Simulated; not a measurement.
# ZrS₂: electron bands

A single layer of ZrS₂ with a hexagonal cell, 2.9 Å from its lowest to its highest nuclei, a = 3.653 Å in the plane. These bands were computed with PBE (a plane-wave cutoff of 420 eV and 6 × 6 × 1 k-points). Dots are the computed points. Zero is the top of the valence band.

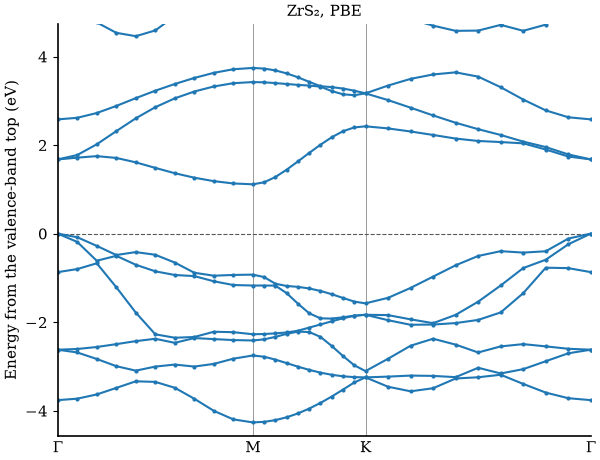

On the lines shown, the highest filled state is at Γ, the lowest empty one at M. The gap between them is 1.11 eV and indirect; the smallest vertical gap is 1.68 eV, at Γ. The uppermost set of filled bands, six in number, spans 4.3 eV on these lines. Gaps from PBE tend to fall short of measured ones, often by a third or more.

| point | highest filled (eV) | lowest empty (eV) | difference (eV) |
| --- | --- | --- | --- |
| Γ | 0.00 | 1.68 | 1.68 |
| M | −0.93 | 1.11 | 2.04 |
| K | −1.58 | 2.42 | 4.00 |

Cost of the run (SCF and bands, PBE, ZrS2, 3 atoms, k-mesh 6×6×1, cutoff 420 eV): 2.3 s of wall time on 4 threads of Arm Neoverse V1, shared host.
